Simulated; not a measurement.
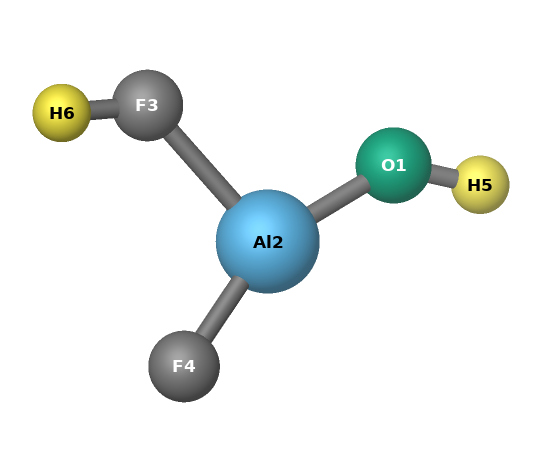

The species has charge +1 and is a spin singlet. Computed geometry: PBE-D4/def2-SVP optimisation. No frequency run is at hand to confirm it as a minimum.

List the bonds and their lengths.

| bond | length (Å) |
| --- | --- |
| O1–Al2 | 1.645 |
| O1–H5 | 0.971 |
| Al2–F3 | 1.890 |
| Al2–F4 | 1.640 |
| F3–H6 | 0.959 |

Timing: the run behind this (6 atoms in its input) took 31 s (wall time) on 2 threads of Arm Neoverse V1. The host was shared, so the time is rough. The program was a development build.
